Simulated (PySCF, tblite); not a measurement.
# C₃H₇BO₂: bond homolysis, EPR parameters, part 2 of 4

tblite 0.8.0 and PySCF 2.14.0. Atoms count from 0. The steps go on from the part before.

## 9. Single point (C3H6BO2 radical, [O]B(O)C1CC1): M06-2X/def2-TZVP

Geometry: PBE0-D3(BJ)/def2-SVP.

The job: settings as JSON, then the geometry in Å.

```
{"job": {"kind": "sp", "xc": "M06-2X", "basis": "def2-TZVP", "grid": 3}, "charge": 0, "multiplicity": 2}
O      1.536464     1.003416     0.198855
B      1.137210    -0.223842    -0.180676
O      2.042923    -1.155827    -0.601259
C     -0.389256    -0.568462    -0.139094
C     -1.437143     0.459634    -0.503632
C     -1.305625     0.018638     0.910994
H      2.950493    -0.832901    -0.586274
H     -0.592109    -1.601939    -0.443288
H     -1.096721     1.463595    -0.770762
H     -2.300022     0.111148    -1.077281
H     -0.872078     0.713312     1.635278
H     -2.077010    -0.636616     1.324194
```

What it wrote:

```text
coarse grid: 45912 points
cycle   1  E = -292.8733613216  dE =  1.243e+00  |g| = 7.480e-01  |ddm| = 1.826e+00
cycle   2  E = -291.9571592829  dE =  9.162e-01  |g| = 1.628e+00  |ddm| = 3.962e+00
cycle   3  E = -293.1807325729  dE = -1.224e+00  |g| = 2.655e-01  |ddm| = 3.711e+00
cycle   4  E = -293.2012663446  dE = -2.053e-02  |g| = 2.347e-01  |ddm| = 2.708e-01
cycle   5  E = -293.2214994710  dE = -2.023e-02  |g| = 1.132e-01  |ddm| = 1.224e-01
cycle   6  E = -293.2309194732  dE = -9.420e-03  |g| = 2.822e-02  |ddm| = 1.525e-01
cycle   7  E = -293.2318648396  dE = -9.454e-04  |g| = 1.149e-02  |ddm| = 6.018e-02
cycle   8  E = -293.2319602393  dE = -9.540e-05  |g| = 4.649e-03  |ddm| = 1.241e-02
cycle   9  E = -293.2320089434  dE = -4.870e-05  |g| = 2.320e-03  |ddm| = 1.008e-02
cycle  10  E = -293.2320254422  dE = -1.650e-05  |g| = 1.188e-03  |ddm| = 6.379e-03
cycle  11  E = -293.2320325737  dE = -7.132e-06  |g| = 8.231e-04  |ddm| = 4.040e-03
final grid: 143416 points
cycle  12  E = -293.2328830828  dE = -7.998e-06  |g| = 1.712e-03  |ddm| = 1.168e-02
cycle  13  E = -293.2328837854  dE = -7.027e-07  |g| = 1.815e-03  |ddm| = 2.342e-03
cycle  14  E = -293.2328853672  dE = -1.582e-06  |g| = 3.787e-04  |ddm| = 1.180e-03
cycle  15  E = -293.2328859054  dE = -5.383e-07  |g| = 3.173e-04  |ddm| = 8.062e-04
cycle  16  E = -293.2328863100  dE = -4.046e-07  |g| = 2.128e-04  |ddm| = 7.537e-04
cycle  17  E = -293.2328867513  dE = -4.413e-07  |g| = 1.307e-04  |ddm| = 1.249e-03
cycle  18  E = -293.2328868639  dE = -1.126e-07  |g| = 1.089e-04  |ddm| = 4.525e-04
cycle  19  E = -293.2328869583  dE = -9.433e-08  |g| = 8.828e-05  |ddm| = 4.211e-04
cycle  20  E = -293.2328871031  dE = -1.449e-07  |g| = 5.305e-05  |ddm| = 9.211e-04
cycle  21  E = -293.2328871550  dE = -5.183e-08  |g| = 2.303e-05  |ddm| = 7.056e-04
cycle  22  E = -293.2328871600  dE = -5.044e-09  |g| = 1.420e-05  |ddm| = 2.078e-04
converged SCF energy = -293.2328871600
```

It took 2.2 min on 1 thread of Arm Neoverse N1, shared host; peak memory 0.9 GiB.

## 10. Optimising the geometry with GFN2-xTB

This step treats C3H5 radical, labelled `[CH]1CC1` (the label fixes atoms and charge, not where charge and spin sit).

The job: settings as JSON, then the geometry in Å.

```
{"job": {"kind": "relax", "xc": "GFN2-xTB", "basis": "xTB"}, "charge": 0, "multiplicity": 2}
C     -0.361900    -0.604100    -0.158500
C     -1.451100     0.444300    -0.492700
C     -1.250000    -0.032900     0.935100
H     -0.608800    -1.607800    -0.483500
H     -1.105500     1.440100    -0.712700
H     -2.332300     0.097300    -1.031900
H     -0.807600     0.669900     1.634600
H     -2.015400    -0.675500     1.366400
```

What it wrote:

```text
step      E/eV     max force
  0    -240.25181    3.536
  1    -240.40904    1.303
  2    -240.45751    0.516
  3    -240.47107    0.525
  4    -240.48659    0.390
  5    -240.50025    0.397
  6    -240.50747    0.280
  7    -240.51349    0.248
  8    -240.51975    0.262
  9    -240.52409    0.183
 10    -240.52629    0.127
 11    -240.52720    0.080
 12    -240.52779    0.082
 13    -240.52843    0.091
 14    -240.52900    0.070
 15    -240.52934    0.047
 16    -240.52952    0.044
 17    -240.52964    0.042
 18    -240.52979    0.039
 19    -240.52992    0.025
 20    -240.53000    0.022
 21    -240.53003    0.014
 22    -240.53004    0.013
 23    -240.53006    0.011
 24    -240.53008    0.012
 25    -240.53009    0.009
```

Step by step:

```tsv
step	energy from step 0 (eV)	largest force (eV/Å)
0	0.0000	3.5357
1	-0.1572	1.3034
2	-0.2057	0.5157
3	-0.2193	0.5246
4	-0.2348	0.3901
5	-0.2484	0.3971
6	-0.2557	0.2802
7	-0.2617	0.2485
8	-0.2679	0.2620
9	-0.2723	0.1827
10	-0.2745	0.1274
11	-0.2754	0.0802
12	-0.2760	0.0825
13	-0.2766	0.0910
14	-0.2772	0.0696
15	-0.2775	0.0468
16	-0.2777	0.0439
17	-0.2778	0.0421
18	-0.2780	0.0391
19	-0.2781	0.0255
20	-0.2782	0.0222
21	-0.2782	0.0144
22	-0.2782	0.0134
23	-0.2782	0.0112
24	-0.2783	0.0124
25	-0.2783	0.0085
```

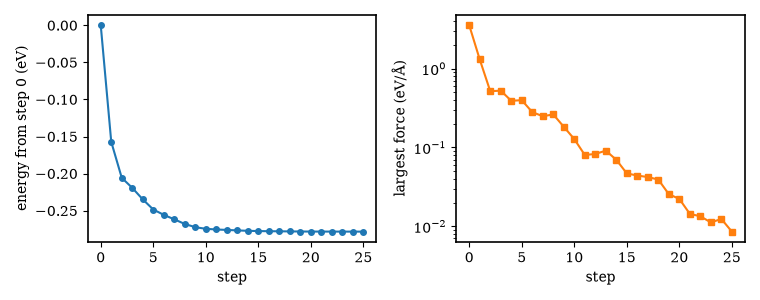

Energy and force, step by step.

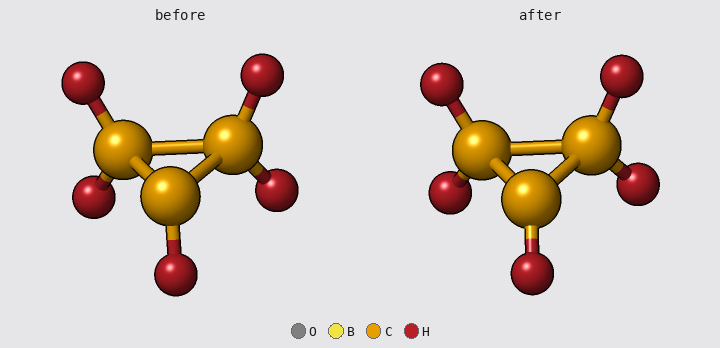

Before and after, at one scale.

Distances of close pairs at the start and the end, largest changes first:

```tsv
bond	before (Å)	after (Å)	change (Å)
C0–C1	1.548	1.461	-0.088
C0–C2	1.520	1.461	-0.060
C0–H3	1.084	1.069	-0.015
C1–H4	1.077	1.082	+0.005
C1–H5	1.090	1.085	-0.004
C2–H6	1.086	1.082	-0.004
C2–H7	1.088	1.085	-0.003
C1–C2	1.519	1.518	-0.001
```

The next job starts from the end point, and lists it.

## 11. Vibrational analysis with GFN2-xTB

The job: settings as JSON, then the geometry in Å.

```
{"job": {"kind": "ir", "xc": "GFN2-xTB", "basis": "xTB"}, "charge": 0, "multiplicity": 2}
C     -0.506389    -0.626755    -0.159751
C     -1.459412     0.429136    -0.492090
C     -1.272721    -0.043658     0.938489
H     -0.413143    -1.633836    -0.504702
H     -1.086386     1.415543    -0.734380
H     -2.367463     0.181974    -1.032943
H     -0.780035     0.638115     1.619043
H     -2.047271    -0.629398     1.423188
```

What it wrote:

```text
mode    cm-1     km/mol
  1     578.9     27.57
  2     776.9      2.14
  3     789.7      2.80
  4     936.1      0.15
  5     978.7      8.87
  6    1033.1     12.24
  7    1036.1      3.15
  8    1064.1      7.49
  9    1071.8      4.76
 10    1119.6      1.27
 11    1352.5      1.48
 12    1425.5      0.46
 13    1470.2      0.99
 14    2997.6     21.42
 15    3005.8     42.99
 16    3045.8     24.14
 17    3049.5     31.74
 18    3156.5     41.96
ZPE 172.790  H(298)-E 184.258  G(298)-E 107.631 kJ/mol  S 257.01 J/(mol K)
```

Which atoms move in the most intense modes:

```tsv
cm⁻¹	km/mol	atoms
579	27.6	H3 71 %
979	8.9	H3 44 %, C1 16 %, C2 16 %
1033	12.2	H7 23 %, H5 23 %, C0 20 %
2998	21.4	H5 49 %, H7 39 %
3006	43.0	H7 51 %, H5 42 %
3046	24.1	H4 51 %, H6 38 %
3050	31.7	H6 53 %, H4 40 %
3156	42.0	H3 92 %
```

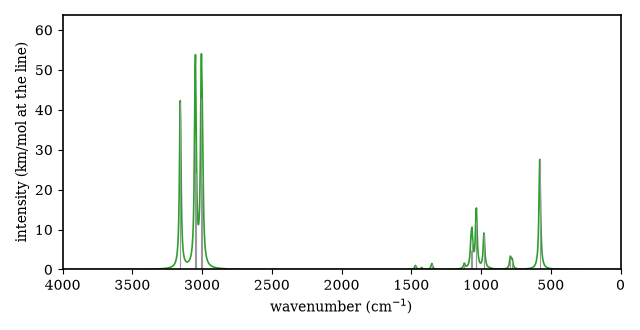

The infrared spectrum from these modes, unscaled. Lines are broadened to a width of 14 cm⁻¹ (Lorentzian).

## 12. Geometry optimisation at PBE0-D3(BJ)/def2-SVP

This step treats C3H5 radical, labelled `[CH]1CC1` (the label fixes atoms and charge, not where charge and spin sit).

Settings changed since step 11:

```diff
@@ -1,2 +1,2 @@
-{"job": {"kind": "ir", "xc": "GFN2-xTB", "basis": "xTB"}, "charge": 0, "multiplicity": 2}
+{"job": {"xc": "PBE0", "basis": "def2-SVP", "d3": "d3bj", "grid": 1, "kind": "geom"}, "charge": 0, "multiplicity": 2}
 C     -0.506389    -0.626755    -0.159751
```

What it wrote:

```text
step   0  E = -116.98999683  max force = 0.015450
step   1  E = -116.99091581  max force = 0.002764
step   2  E = -116.99093619  max force = 0.000223
step   3  E = -116.99093776  max force = 0.000168
optimisation converged
```

It took 12 s on 1 thread of Arm Neoverse N1, shared host.

The steps of the relaxation:

```tsv
step	energy from step 0 (eV)	largest force component (eV/Å)
0	0.0000	0.7945
1	-0.0250	0.1421
2	-0.0256	0.0115
3	-0.0256	0.0086
```

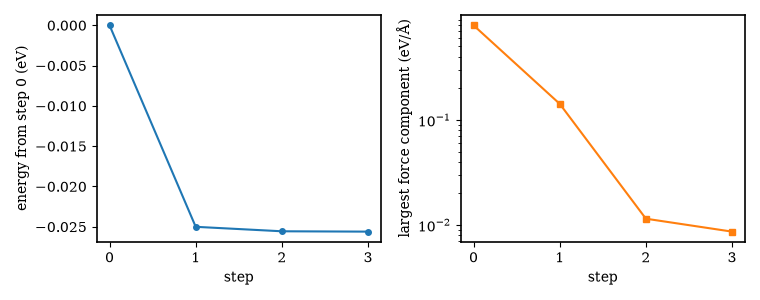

Energy and largest force along the relaxation.

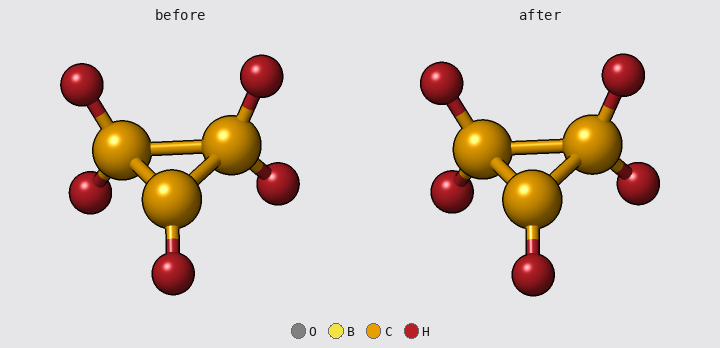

The geometry before (left) and after (right).

Close pairs (by a distance rule), those that changed most:

```tsv
bond	before (Å)	after (Å)	change (Å)
C0–H3	1.069	1.090	+0.022
C2–H6	1.082	1.097	+0.015
C1–H4	1.082	1.097	+0.015
C2–H7	1.085	1.097	+0.012
C1–H5	1.085	1.097	+0.012
C1–C2	1.518	1.523	+0.005
C0–C2	1.461	1.463	+0.002
C0–C1	1.461	1.463	+0.002
```

The end geometry stands in the next job.

```tsv
at the end point	value
point group (found at 0.08 Å tolerance)	Cs
rotational constants (GHz, main isotopes)	23.709, 20.869, 13.256
dipole moment (D)	0.57
⟨S²⟩	0.754
```

## 13. Single point (C₃H₅ radical): M06-2X/def2-TZVP

Geometry: PBE0-D3(BJ)/def2-SVP.

The job: settings as JSON, then the geometry in Å.

```
{"job": {"kind": "sp", "xc": "M06-2X", "basis": "def2-TZVP", "grid": 3}, "charge": 0, "multiplicity": 2}
C     -0.516348    -0.635514    -0.156932
C     -1.457769     0.431733    -0.495525
C     -1.274918    -0.037976     0.941926
H     -0.392384    -1.660186    -0.507875
H     -1.067171     1.424748    -0.752050
H     -2.386397     0.180451    -1.023590
H     -0.763798     0.645634     1.631755
H     -2.075702    -0.617605     1.418453
```

What it wrote:

```text
coarse grid: 27904 points
cycle   1  E = -117.1780345959  dE =  4.466e-01  |g| = 1.500e-01  |ddm| = 1.365e+00
cycle   2  E = -117.1903711542  dE = -1.234e-02  |g| = 9.386e-02  |ddm| = 2.277e-01
cycle   3  E = -117.1950151448  dE = -4.644e-03  |g| = 3.213e-02  |ddm| = 9.521e-02
cycle   4  E = -117.1958358630  dE = -8.207e-04  |g| = 7.269e-03  |ddm| = 4.518e-02
cycle   5  E = -117.1959338190  dE = -9.796e-05  |g| = 3.854e-03  |ddm| = 1.605e-02
cycle   6  E = -117.1959499648  dE = -1.615e-05  |g| = 1.475e-03  |ddm| = 8.644e-03
cycle   7  E = -117.1959520942  dE = -2.129e-06  |g| = 3.760e-04  |ddm| = 2.411e-03
final grid: 91400 points
cycle   8  E = -117.1965050800  dE = -4.531e-06  |g| = 7.141e-04  |ddm| = 8.729e-03
cycle   9  E = -117.1965051994  dE = -1.195e-07  |g| = 5.902e-04  |ddm| = 1.229e-03
cycle  10  E = -117.1965053680  dE = -1.686e-07  |g| = 8.527e-05  |ddm| = 4.271e-04
cycle  11  E = -117.1965053760  dE = -8.024e-09  |g| = 2.539e-05  |ddm| = 1.842e-04
converged SCF energy = -117.1965053760
```

Wall time 19 s (1 thread of Arm Neoverse N1, shared host); peak memory 0.62 GiB.

## 14. Optimising the geometry with GFN2-xTB

This step treats C3H6BO radical, labelled `O[B]C1CC1` (the label fixes atoms and charge, not where charge and spin sit).

The job: settings as JSON, then the geometry in Å.

```
{"job": {"kind": "relax", "xc": "GFN2-xTB", "basis": "xTB"}, "charge": 0, "multiplicity": 2}
B      1.136700    -0.192900    -0.207100
O      2.026000    -1.098500    -0.650600
C     -0.360700    -0.605600    -0.150100
C     -1.442900     0.450200    -0.490200
C     -1.270700    -0.029200     0.943200
H      2.937200    -0.803100    -0.648100
H     -0.605900    -1.616600    -0.473900
H     -1.090800     1.453000    -0.719000
H     -2.312300     0.092100    -1.024400
H     -0.817400     0.661400     1.650900
H     -2.033800    -0.688500     1.354500
```

What it wrote:

```text
step      E/eV     max force
  0    -399.79899    1.542
  1    -399.84122    0.471
  2    -399.85303    0.274
  3    -399.85943    0.181
  4    -399.86070    0.154
  5    -399.86456    0.117
  6    -399.86549    0.067
  7    -399.86597    0.051
  8    -399.86624    0.056
  9    -399.86667    0.064
 10    -399.86709    0.071
 11    -399.86757    0.080
 12    -399.86812    0.096
 13    -399.86884    0.099
 14    -399.86956    0.107
 15    -399.87005    0.067
 16    -399.87027    0.031
 17    -399.87038    0.028
 18    -399.87047    0.038
 19    -399.87055    0.032
 20    -399.87061    0.021
 21    -399.87066    0.019
 22    -399.87069    0.017
 23    -399.87071    0.015
 24    -399.87072    0.007
```

Along the way:

```tsv
step	energy from step 0 (eV)	largest force (eV/Å)
0	0.0000	1.5416
1	-0.0422	0.4708
2	-0.0540	0.2745
3	-0.0604	0.1813
4	-0.0617	0.1537
5	-0.0656	0.1170
6	-0.0665	0.0670
7	-0.0670	0.0512
8	-0.0673	0.0559
9	-0.0677	0.0644
10	-0.0681	0.0710
11	-0.0686	0.0800
12	-0.0691	0.0964
13	-0.0698	0.0991
14	-0.0706	0.1068
15	-0.0711	0.0666
16	-0.0713	0.0314
17	-0.0714	0.0283
18	-0.0715	0.0382
19	-0.0716	0.0318
20	-0.0716	0.0214
21	-0.0717	0.0191
22	-0.0717	0.0175
23	-0.0717	0.0151
24	-0.0717	0.0071
```

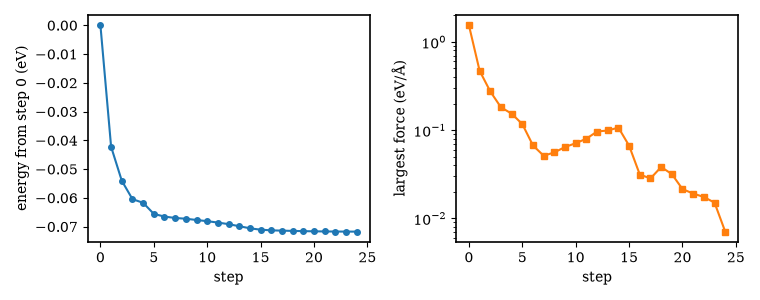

Energy and largest force along the relaxation.

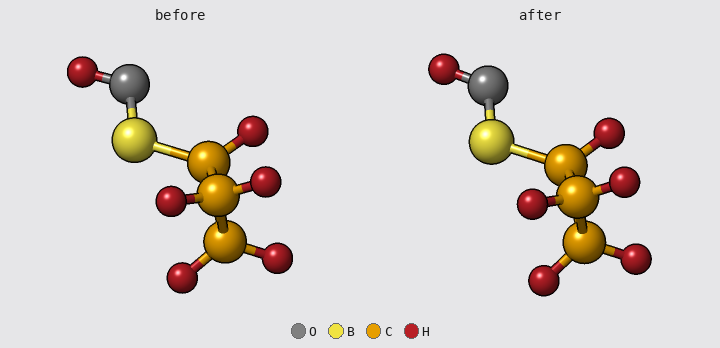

The geometry before (left) and after (right).

Close pairs (by a distance rule), those that changed most:

```tsv
bond	before (Å)	after (Å)	change (Å)
C2–C3	1.550	1.513	-0.037
C3–C4	1.521	1.487	-0.034
C2–C4	1.535	1.513	-0.022
B0–C2	1.554	1.565	+0.011
C4–H10	1.089	1.080	-0.009
C4–H9	1.088	1.080	-0.008
C3–H7	1.087	1.080	-0.007
B0–O1	1.344	1.338	-0.007
```

The final coordinates are the input of the step that follows.

## 15. Infrared spectrum with GFN2-xTB

The job: settings as JSON, then the geometry in Å.

```
{"job": {"kind": "ir", "xc": "GFN2-xTB", "basis": "xTB"}, "charge": 0, "multiplicity": 2}
B      1.161402    -0.165253    -0.200177
O      2.026061    -1.088485    -0.635554
C     -0.353398    -0.556241    -0.143139
C     -1.444722     0.439121    -0.470241
C     -1.277983    -0.028083     0.931286
H      2.961913    -0.898526    -0.691375
H     -0.575092    -1.575905    -0.456551
H     -1.152377     1.450471    -0.710667
H     -2.295023     0.087397    -1.035317
H     -0.872291     0.662319     1.655720
H     -2.013133    -0.704519     1.341319
```

What it wrote:

```text
mode    cm-1     km/mol
  1      56.1      0.19
  2     235.5      7.02
  3     302.0     24.32
  4     383.5      3.44
  5     580.1     89.49
  6     776.8     60.24
  7     816.8     35.32
  8     854.4      1.02
  9     933.8      2.86
 10     951.4    130.67
 11    1008.8     21.19
 12    1065.2      6.14
 13    1065.9      1.20
 14    1104.4      0.24
 15    1109.1     58.95
 16    1160.8      0.02
 17    1224.7     31.59
 18    1288.9    196.83
 19    1349.9     79.32
 20    1442.4      0.23
 21    1485.4      3.47
 22    2950.2     59.04
 23    3079.5      2.97
 24    3081.2     23.33
 25    3082.5     45.03
 26    3099.0     83.20
 27    3587.3     14.41
ZPE 227.743  H(298)-E 244.924  G(298)-E 151.392 kJ/mol  S 313.71 J/(mol K)
```

Which atoms move in the most intense modes:

```tsv
cm⁻¹	km/mol	atoms
580	89.5	H5 83 %
777	60.2	B0 20 %, H5 19 %, H8 16 %, H10 16 %
951	130.7	H5 44 %, H6 10 %
1109	59.0	B0 27 %, H6 21 %, C2 17 %
1289	196.8	B0 47 %, O1 24 %
1350	79.3	C2 36 %, B0 11 %
2950	59.0	H6 93 %
3099	83.2	H9 24 %, H7 23 %, H8 22 %, H10 21 %
```

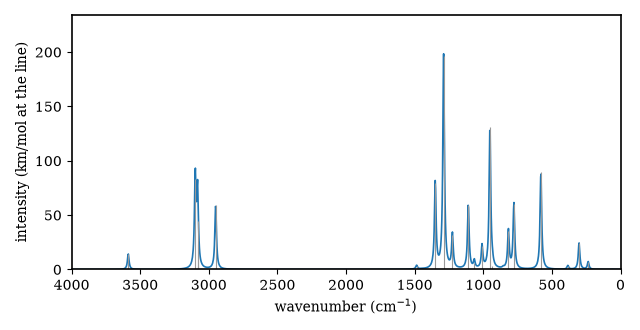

The infrared spectrum from these modes, unscaled. Lines are broadened to a width of 14 cm⁻¹ (Lorentzian).

## 16. Relaxing the molecule at PBE0-D3(BJ)/def2-SVP

This step treats C3H6BO radical, labelled `O[B]C1CC1` (the label fixes atoms and charge, not where charge and spin sit).

Settings changed since step 15:

```diff
@@ -1,2 +1,2 @@
-{"job": {"kind": "ir", "xc": "GFN2-xTB", "basis": "xTB"}, "charge": 0, "multiplicity": 2}
+{"job": {"xc": "PBE0", "basis": "def2-SVP", "d3": "d3bj", "grid": 1, "kind": "geom"}, "charge": 0, "multiplicity": 2}
 B      1.161402    -0.165253    -0.200177
```

What it wrote:

```text
step   0  E = -217.54475902  max force = 0.009700
step   1  E = -217.54711846  max force = 0.005840
step   2  E = -217.54730510  max force = 0.001513
step   3  E = -217.54738155  max force = 0.001732
step   4  E = -217.54740823  max force = 0.000844
step   5  E = -217.54741746  max force = 0.000705
step   6  E = -217.54742535  max force = 0.000668
step   7  E = -217.54743019  max force = 0.000746
step   8  E = -217.54743186  max force = 0.000416
optimisation converged
```

Run time: 72 s. Hardware: 1 thread of Arm Neoverse N1, shared host.

The steps of the relaxation:

```tsv
step	energy from step 0 (eV)	largest force component (eV/Å)
0	0.0000	0.4988
1	-0.0642	0.3003
2	-0.0693	0.0778
3	-0.0714	0.0891
4	-0.0721	0.0434
5	-0.0723	0.0363
6	-0.0726	0.0343
7	-0.0727	0.0384
8	-0.0727	0.0214
```

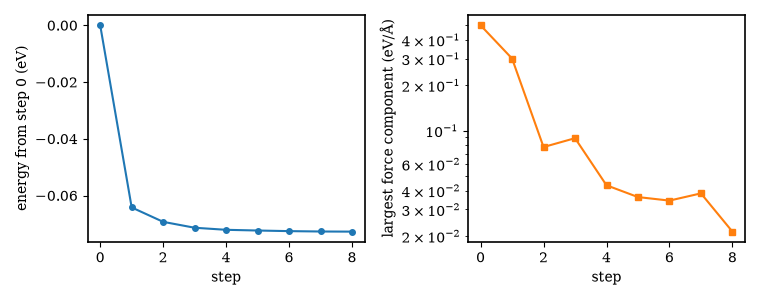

Energy and largest force along the relaxation.

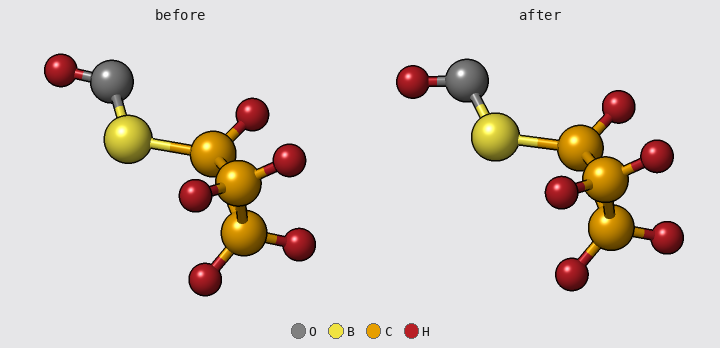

The geometry before (left) and after (right).

Distances of close pairs at the start and the end, largest changes first:

```tsv
bond	before (Å)	after (Å)	change (Å)
B0–C2	1.565	1.541	-0.024
C4–H9	1.080	1.093	+0.014
C3–H7	1.080	1.093	+0.014
C3–H8	1.080	1.093	+0.013
C4–H10	1.080	1.093	+0.013
C2–H6	1.090	1.098	+0.009
C2–C4	1.513	1.520	+0.007
C2–C3	1.513	1.520	+0.007
```

The next job starts from the end point, and lists it.

```tsv
at the end point	value
point group (found at 0.08 Å tolerance)	Cs
rotational constants (GHz, main isotopes)	16.988, 2.824, 2.683
dipole moment (D)	0.58
⟨S²⟩	0.752
```

## 17. Single point (C3H6BO radical): M06-2X/def2-TZVP

Geometry: PBE0-D3(BJ)/def2-SVP.

The job: settings as JSON, then the geometry in Å.

```
{"job": {"kind": "sp", "xc": "M06-2X", "basis": "def2-TZVP", "grid": 3}, "charge": 0, "multiplicity": 2}
B      1.105120    -0.170606    -0.182340
O      2.135230    -0.959438    -0.528453
C     -0.366395    -0.629176    -0.164808
C     -1.456252     0.369561    -0.517780
C     -1.304643    -0.065679     0.889689
H      2.988989    -0.516632    -0.488718
H     -0.561051    -1.667101    -0.466210
H     -1.150420     1.383994    -0.788068
H     -2.303663    -0.013507    -1.092384
H     -0.885982     0.641005     1.611498
H     -2.046012    -0.752200     1.306583
```

What it wrote:

```text
coarse grid: 40736 points
cycle   1  E = -217.8777264796  dE =  8.751e-01  |g| = 4.004e-01  |ddm| = 1.847e+00
cycle   2  E = -217.8699596493  dE =  7.767e-03  |g| = 4.720e-01  |ddm| = 5.371e-01
cycle   3  E = -217.9467256951  dE = -7.677e-02  |g| = 4.689e-02  |ddm| = 2.822e-01
cycle   4  E = -217.9480152037  dE = -1.290e-03  |g| = 2.279e-02  |ddm| = 8.260e-02
cycle   5  E = -217.9483610240  dE = -3.458e-04  |g| = 6.863e-03  |ddm| = 3.349e-02
cycle   6  E = -217.9484151908  dE = -5.417e-05  |g| = 2.509e-03  |ddm| = 1.759e-02
cycle   7  E = -217.9484245592  dE = -9.368e-06  |g| = 8.962e-04  |ddm| = 9.764e-03
final grid: 129336 points
cycle   8  E = -217.9493260993  dE = -7.730e-06  |g| = 1.341e-03  |ddm| = 1.146e-02
cycle   9  E = -217.9493264456  dE = -3.463e-07  |g| = 1.287e-03  |ddm| = 2.367e-03
cycle  10  E = -217.9493271740  dE = -7.284e-07  |g| = 1.870e-04  |ddm| = 9.111e-04
cycle  11  E = -217.9493272121  dE = -3.805e-08  |g| = 1.298e-04  |ddm| = 4.817e-04
cycle  12  E = -217.9493272238  dE = -1.170e-08  |g| = 4.172e-05  |ddm| = 2.010e-04
cycle  13  E = -217.9493272258  dE = -1.974e-09  |g| = 1.968e-05  |ddm| = 8.391e-05
converged SCF energy = -217.9493272258
```

Wall time 60 s (1 thread of Arm Neoverse N1, shared host); peak memory 0.85 GiB.

(Part 2 of 4 ends here.)
